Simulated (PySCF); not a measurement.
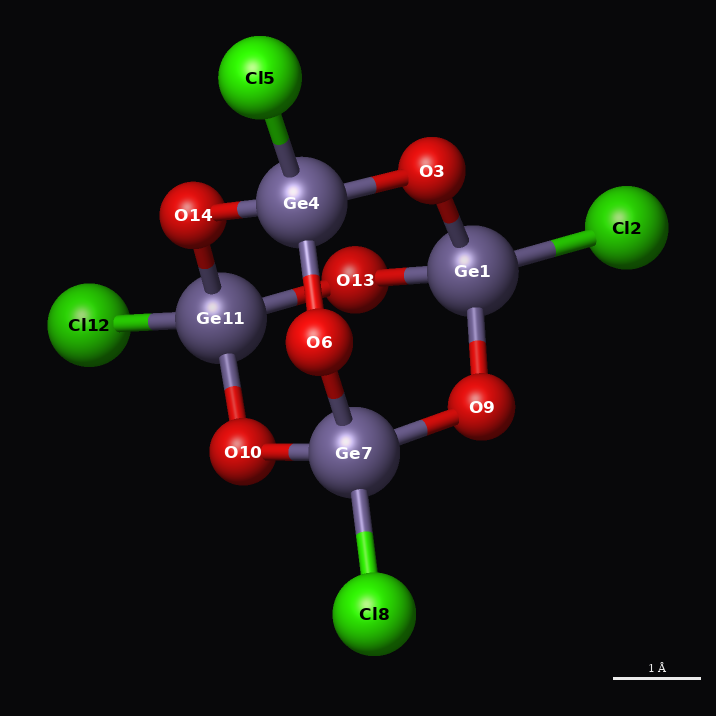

Numbered structure. The computed structure is the end point of a PBE0-D3(BJ)/def2-SVP optimisation. No frequency run is at hand to confirm it as a minimum.

Give these bond angles: O9–Ge1–O13, Cl8–Ge7–O9, O3–Ge4–Cl5, O3–Ge4–O6, Cl2–Ge1–O9, Cl2–Ge1–O3, O3–Ge1–O9, Ge1–O9–Ge7, Ge1–O3–Ge4.

```
     angle  degrees
O9–Ge1–O13    106.5
Cl8–Ge7–O9    112.2
O3–Ge4–Cl5    112.4
 O3–Ge4–O6    106.4
Cl2–Ge1–O9    112.2
Cl2–Ge1–O3    113.4
 O3–Ge1–O9    106.1
Ge1–O9–Ge7    115.6
Ge1–O3–Ge4    115.4
```

The PBE0-D3(BJ)/def2-SVP geometry optimisation behind this (14 atoms in its input) took 9.1 min of wall time on 2 threads of Intel Xeon 6975P-C, with a peak memory of 3.9 GiB. The host was shared, so the time is rough.
